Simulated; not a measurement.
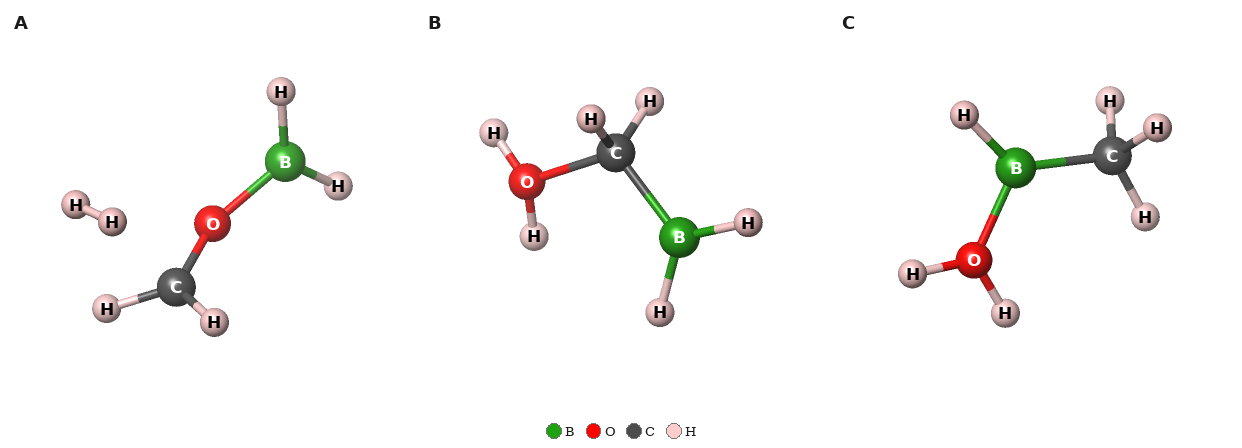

3 stationary structures of one formula. The species has charge +1 and is a spin singlet. Geometries: PBE0-D4/def2-TZVP. Electronic energies: RHF-CCSD(T) (frozen core)/def2-TZVPP, without zero-point energy. No frequency run is at hand to confirm each as a minimum. Each is one conformer, not always the lowest.

Rank them by energy, lowest first.

Answer. C is lowest; B lies 2.083 eV above it, A lies 2.772 eV above it.

Timing: 3 timed runs behind this (CCSD(T)/def2-TZVPP; inputs of 9 atoms) needed 23 to 28 s of wall time each, on 2 threads of Arm Neoverse V2. The hosts were shared, and the program was a development build.
